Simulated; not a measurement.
# Work function of 1T-ZrTe₂ under honeycomb SiGe

1T-ZrTe₂ under honeycomb SiGe between vacuum on both sides (PBE-D4, 12 × 12 k-points in the plane). The curve is the electrostatic potential energy of an electron, averaged over planes parallel to the surface; zero is the Fermi level.

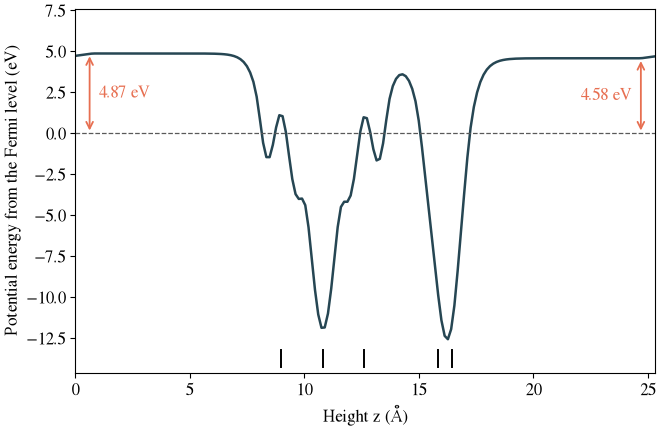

Away from the layers the potential is flat, and its height above the Fermi level is the work function: 4.58 eV on the upper face and 4.87 eV on the lower one. The difference of 0.29 eV is the step that the slab's dipole makes between its two sides. The ticks at the foot mark the five atomic layers, 7.5 Å from the first to the last. Near the atoms the curve depends on how their cores are smoothed; only its flat parts count here. Both sheets share one cell in the plane, so at least one of them is strained.

Unless a measurement is named, the values are calculated.

Cost of the run (SCF, bands and DOS, PBE-D4, ZrSiGeTe2, 5 atoms, k-mesh 12×12×1, cutoff 420 eV): 28 s of wall time on 4 threads of Arm Neoverse V1, shared host.
